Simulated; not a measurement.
Nudged elastic band of CH$_{5}$B

- system: CH$_{5}$B
- method: RKS PBE0-D4/def2-SVP

One setting was made poor on purpose. It belongs to a series of runs on one base structure; here: band between the two ends.

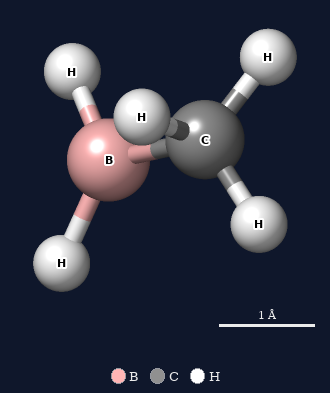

The structure as given in the input (ball-and-stick view, seen at a tilt). Bond lengths as drawn: B–C 1.55 Å, B–H 1.21 Å and C–H 1.10 to 1.11 Å.

Input file:
```yaml
crystal:
  periodic: [false, false, false]
  atoms:
    - { symbol: B, position_ang: [0.445215, -0.01422, 0.045857] }
    - { symbol: C, position_ang: [0.807971, -0.074128, 1.55468] }
    - { symbol: H, position_ang: [-0.009141, -0.380779, 2.223565] }
    - { symbol: H, position_ang: [1.732573, -0.618387, 1.795446] }
    - { symbol: H, position_ang: [1.012481, 0.99277, 1.795278] }
    - { symbol: H, position_ang: [1.304057, -0.090106, -0.805629] }
    - { symbol: H, position_ang: [-0.694659, 0.184849, -0.313897] }
basis:
  gaussian: { orbitals: def2-SVP }
hamiltonian:
  xc: pbe0
  dispersion: d4
neb:
  order_check: false
  images: 5
  f_tol: 0.2
  max_iterations: 60
  final_atoms:
    - { symbol: B, position_ang: [-0.03343559, 0.00089086, -1.10364414] }
    - { symbol: C, position_ang: [1.10087896, -0.10240403, 1.56689069] }
    - { symbol: H, position_ang: [0.2251632, -0.62015097, 1.97843113] }
    - { symbol: H, position_ang: [2.0162346, -0.46979945, 2.04951049] }
    - { symbol: H, position_ang: [1.00361818, 0.97978384, 1.72091925] }
    - { symbol: H, position_ang: [1.20056863, -0.32464833, 0.48042008] }
    - { symbol: H, position_ang: [-0.91453099, 0.53632708, -0.39722749] }
  initial_path:
    images:
      - { positions_ang: [[0.445215, -0.01422, 0.045857], [0.807971, -0.074128, 1.55468], [-0.009141, -0.380779, 2.223565], [1.732573, -0.618387, 1.795446], [1.012481, 0.99277, 1.795278], [1.304057, -0.090106, -0.805629], [-0.694659, 0.184849, -0.313897]] }
      - { positions_ang: [[0.29822936, -0.00532156, 0.02956832], [0.89107031, -0.05198065, 1.5220352], [0.01180397, -0.35806416, 2.08902721], [1.76100787, -0.65477368, 1.80520968], [1.10665499, 0.99774502, 1.80918396], [1.33397044, -0.05921374, -0.54953717], [-0.80423995, 0.13160778, -0.4101872]] }
      - { positions_ang: [[0.15124371, 0.00357687, 0.01327964], [0.97416963, -0.0298333, 1.48939041], [0.03274894, -0.33534932, 1.95448942], [1.78944274, -0.69116036, 1.81497335], [1.20082898, 1.00272004, 1.82308992], [1.36388389, -0.02832149, -0.29344534], [-0.9138209, 0.07836655, -0.5064774]] }
      - { positions_ang: [[0.00425807, 0.01247531, -0.00300904], [1.05726894, -0.00768595, 1.45674561], [0.05369392, -0.31263448, 1.81995163], [1.81787762, -0.72754704, 1.82473703], [1.29500298, 1.00769507, 1.83699587], [1.39379733, 0.00257077, -0.03735351], [-1.02340185, 0.02512533, -0.6027676]] }
      - { positions_ang: [[-0.00830648, 0.00861383, -0.36988741], [1.07180561, -0.03925864, 1.49346064], [0.11085035, -0.41513998, 1.87277813], [1.88399661, -0.64163117, 1.89966151], [1.19787471, 0.99839132, 1.79830367], [1.32938776, -0.10650227, 0.13523769], [-0.98711156, 0.19552591, -0.53425423]] }
      - { positions_ang: [[-0.02087104, 0.00475235, -0.73676578], [1.08634229, -0.07083134, 1.53017567], [0.16800677, -0.51764547, 1.92560463], [1.95011561, -0.55571531, 1.974586], [1.10074644, 0.98908758, 1.75961146], [1.2649782, -0.2155753, 0.30782888], [-0.95082127, 0.3659265, -0.46574086]] }
      - { positions_ang: [[-0.03343559, 0.00089086, -1.10364414], [1.10087896, -0.10240403, 1.56689069], [0.2251632, -0.62015097, 1.97843113], [2.0162346, -0.46979945, 2.04951049], [1.00361818, 0.97978384, 1.72091925], [1.20056863, -0.32464833, 0.48042008], [-0.91453099, 0.53632708, -0.39722749]] }
```

Hardware: 1 thread of Arm Neoverse V1, 24 GiB of memory available, shared host.

Run as:
```bash
dft run input.yaml --threads 1 --pin off --max-ram 2048MiB --backend cpu --events-out ev --progress --plain --runs-dir out
```

Log:
```
Engine: dft, aarch64-unknown-linux-gnu
Functional definition: PBE0
  parameter a = 0.25
  parameter kappa = 0.804
  parameter beta = 0.06672455060314922
  exchange = (1 - a)*pbe_x(kappa = kappa, mu = beta*pi^2/3) + a*exact_x
  correlation = pbe_c(beta = beta)
601 factors; integrals over basis functions are off by at most 4.3e-4 eV
mean field evaluation 1: about -1786.7764 eV, gradient 3.8e1 eV
mean field evaluation 2: about -1786.3782 eV, gradient 3.9e1 eV
mean field evaluation 4: about -1790.3787 eV, gradient 4.8e-1 eV
mean field evaluation 8: about -1790.3790 eV, gradient 1.4e-3 eV
mean field -1790.37904819 eV, -65.7952164584 hartree, gradient 5.6e-5 eV, S^2 0.000000; 0 other end points of the search recorded, 0 dependent functions left out
the calculation of the forces begins
reference -1790.37907086 eV, -65.7952172916 hartree; 8, 8 occupied and 45, 45 virtual orbitals, 601 factors
601 factors; integrals over basis functions are off by at most 1.2e-3 eV
mean field evaluation 16: about -1786.3842 eV, gradient 4.6e-1 eV
mean field -1786.38188819 eV, -65.6483235379 hartree, gradient 3.9e-5 eV, S^2 0.000000; 0 other end points of the search recorded, 0 dependent functions left out
[... from here on the field's lines of each further geometry are left out, up to the last ...]
NEB iter   1: max|band force component| = 1.129e1 eV/Å  barrier→ = 6.0932 eV  barrier← = 2.1007 eV  Δτ_max = 0.2000 Å  (159 SCF iters)
NEB iter   2: max|band force component| = 3.710e0 eV/Å  barrier→ = 4.5344 eV  barrier← = 0.5419 eV  Δτ_max = 0.2000 Å  (129 SCF iters)
NEB iter   3: max|band force component| = 1.998e0 eV/Å  barrier→ = 4.6284 eV  barrier← = 0.6359 eV  Δτ_max = 0.2000 Å  (126 SCF iters)
NEB iter   4: max|band force component| = 1.808e0 eV/Å  barrier→ = 4.3188 eV  barrier← = 0.3263 eV  Δτ_max = 0.2000 Å  (127 SCF iters)
NEB iter   5: max|band force component| = 3.043e0 eV/Å  barrier→ = 4.4213 eV  barrier← = 0.4288 eV  Δτ_max = 0.0997 Å  (131 SCF iters)
NEB iter   6: max|band force component| = 9.821e-1 eV/Å  barrier→ = 4.3249 eV  barrier← = 0.3324 eV  Δτ_max = 0.1800 Å  (122 SCF iters)
NEB iter   7: max|band force component| = 7.430e-1 eV/Å  barrier→ = 4.2940 eV  barrier← = 0.3015 eV  Δτ_max = 0.1609 Å  (121 SCF iters)
NEB iter   8: max|band force component| = 7.966e-1 eV/Å  barrier→ = 4.2100 eV  barrier← = 0.2176 eV  CI = image 3  Δτ_max = 0.2000 Å  (123 SCF iters)
NEB iter   9: max|band force component| = 3.145e-1 eV/Å  barrier→ = 4.2444 eV  barrier← = 0.2519 eV  CI = image 3  Δτ_max = 0.1916 Å  (122 SCF iters)
NEB iter  10: max|band force component| = 1.171e0 eV/Å  barrier→ = 4.2404 eV  barrier← = 0.2480 eV  CI = image 3  Δτ_max = 0.1024 Å  (118 SCF iters)
the calculation of the forces begins
reference -1786.36303827 eV, -65.6476308160 hartree; 8, 8 occupied and 45, 45 virtual orbitals, 601 factors
601 factors; integrals over basis functions are off by at most 9.1e-4 eV
mean field -1786.13391286 eV, -65.6392106127 hartree, gradient 1.8e-5 eV, S^2 0.000000; 1 other end points of the search recorded, 0 dependent functions left out
the calculation of the forces begins
reference -1786.13393551 eV, -65.6392114451 hartree; 8, 8 occupied and 45, 45 virtual orbitals, 601 factors
NEB iter  11: max|band force component| = 1.466e-1 eV/Å  barrier→ = 4.2399 eV  barrier← = 0.2475 eV  CI = image 3  Δτ_max = 0.0000 Å  (227 SCF iters)
```

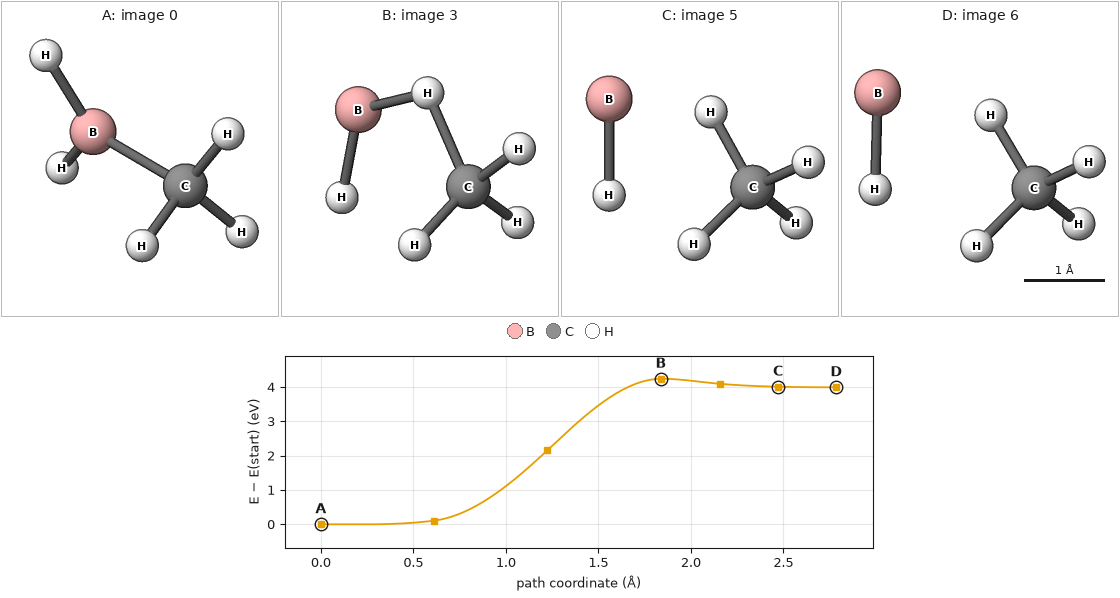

Images of the last band (counted from 0; ball-and-stick, seen at a tilt) above the energy along the path; the line is a cubic interpolation that uses the forces. The highest image is number 3, 4.240 eV above the start and 0.247 eV above the end (the climbing image); the end lies 3.992 eV above the start. The path is 2.79 Å long. The band converged in 11 iterations.

```
Total energy: -1786.18928506 eV, -65.6412455033 hartree
Atom 0 at     0.227917    -0.060413    -0.532572 Å, force    -0.005410     0.000184     0.012402 eV/Å
Atom 1 at     0.946596    -0.037294     1.423860 Å, force    -0.002162    -0.029709     0.007887 eV/Å
Atom 2 at     0.120581    -0.584943     1.893566 Å, force    -0.001620     0.017247     0.018982 eV/Å
Atom 3 at     1.914094    -0.435560     1.764887 Å, force     0.003901     0.003583     0.000681 eV/Å
Atom 4 at     0.888441     1.041667     1.610942 Å, force    -0.019244     0.004740     0.003773 eV/Å
Atom 5 at     1.258950    -0.399854     0.206391 Å, force     0.022389    -0.005151    -0.036340 eV/Å
Atom 6 at    -0.758082     0.476396    -0.071775 Å, force     0.002147     0.009107    -0.007384 eV/Å
Dipole moment:     0.034649     0.092506     0.595546 e Å
this run last wrote the band of iteration 11 to [file]
```

The last band as extended XYZ (Å, eV, eV/Å):
```
7
Properties=species:S:1:pos:R:3:forces:R:3 image=0 energy=-1790.42917
B     0.4452   -0.0142    0.0459    0.0002  -0.0001   0.0015
C     0.8080   -0.0741    1.5547    0.0004   0.0023  -0.0010
H    -0.0091   -0.3808    2.2236    0.0006  -0.0001  -0.0008
H     1.7326   -0.6184    1.7954   -0.0008   0.0001   0.0001
H     1.0125    0.9928    1.7953    0.0002  -0.0016   0.0009
H     1.3041   -0.0901   -0.8056    0.0001  -0.0003  -0.0002
H    -0.6947    0.1848   -0.3139   -0.0006  -0.0004  -0.0005
7
Properties=species:S:1:pos:R:3:forces:R:3 image=1 energy=-1790.32355
B     0.4237   -0.0115    0.0398    0.1839  -0.0319   0.3247
C     0.8409   -0.0083    1.5258   -0.0155  -0.0217   0.1531
H     0.0815   -0.5614    2.1028   -0.0490   0.1320   0.2379
H     1.8356   -0.4307    1.7241   -0.0492   0.0352   0.0626
H     0.8122    1.0423    1.8606   -0.0794   0.0320   0.2774
H     1.2680   -0.4612   -0.6799   -0.1945  -0.0128  -0.8298
H    -0.6634    0.4308   -0.2780    0.2037  -0.1327  -0.2258
7
Properties=species:S:1:pos:R:3:forces:R:3 image=2 energy=-1788.26882
B     0.3226   -0.0101   -0.1380    0.8577   0.1775   3.7066
C     0.8573   -0.0149    1.4281   -0.6922   0.4229   0.0101
H     0.1014   -0.5949    1.9642   -0.3163   0.1816   0.7455
H     1.8648   -0.4212    1.6954   -0.5482   0.1278  -0.5469
H     0.8486    1.0497    1.7001   -0.2795   0.1686   0.6409
H     1.3764   -0.4728   -0.1865    1.0231  -0.9445  -3.5551
H    -0.7726    0.4641   -0.1680   -0.0446  -0.1339  -1.0010
7
Properties=species:S:1:pos:R:3:forces:R:3 image=3 energy=-1786.18926
B     0.2279   -0.0604   -0.5326   -0.0054   0.0002   0.0124
C     0.9466   -0.0373    1.4239   -0.0022  -0.0297   0.0079
H     0.1206   -0.5849    1.8936   -0.0016   0.0172   0.0190
H     1.9141   -0.4356    1.7649    0.0039   0.0036   0.0007
H     0.8884    1.0417    1.6109   -0.0192   0.0047   0.0038
H     1.2590   -0.3999    0.2064    0.0224  -0.0052  -0.0363
H    -0.7581    0.4764   -0.0718    0.0021   0.0091  -0.0074
7
Properties=species:S:1:pos:R:3:forces:R:3 image=4 energy=-1786.33482
B     0.1416   -0.0503   -0.7444   -0.1427   0.0131  -0.3290
C     1.0104   -0.0691    1.4534    0.1278   0.0077   0.1019
H     0.1408   -0.5875    1.8752    0.0486  -0.0276  -0.0476
H     1.9439   -0.4518    1.8820    0.0761  -0.0001   0.1660
H     0.9228    1.0154    1.5964    0.0452  -0.0478  -0.0110
H     1.2109   -0.3474    0.3424   -0.1095   0.0392   0.1494
H    -0.7719    0.4908   -0.1096   -0.0455   0.0155  -0.0297
7
Properties=species:S:1:pos:R:3:forces:R:3 image=5 energy=-1786.42057
B     0.0540    0.0031   -0.9449   -0.0297  -0.0045  -0.0993
C     1.0634   -0.0929    1.5067   -0.0141   0.0413   0.0389
H     0.1848   -0.6205    1.8981    0.0169  -0.0018   0.0092
H     1.9757   -0.4460    2.0034    0.0390  -0.0094   0.0136
H     0.9462    0.9901    1.6422    0.0147  -0.0229   0.0335
H     1.2116   -0.3281    0.4164    0.0175  -0.0221   0.0320
H    -0.8372    0.4942   -0.2266   -0.0442   0.0193  -0.0280
7
Properties=species:S:1:pos:R:3:forces:R:3 image=6 energy=-1786.43671
B    -0.0334    0.0009   -1.1036    0.0008  -0.0004  -0.0012
C     1.1009   -0.1024    1.5669    0.0026   0.0029  -0.0007
H     0.2252   -0.6202    1.9784   -0.0002  -0.0013   0.0015
H     2.0162   -0.4698    2.0495   -0.0014  -0.0005   0.0010
H     1.0036    0.9798    1.7209   -0.0010   0.0023   0.0027
H     1.2006   -0.3246    0.4804   -0.0001  -0.0037  -0.0042
H    -0.9145    0.5363   -0.3972   -0.0007   0.0007   0.0009
```

Summary:

| quantity | value |
| --- | --- |
| outcome | converged |
| highest image above the start | 4.240 eV |
| highest image above the end | 0.247 eV |
| wall time | 64 s |
| peak memory | 0.098 GiB |

Notes:

A deliberately poor setting: loose force. Whether the highest image is a saddle point, and of what order, was not checked.
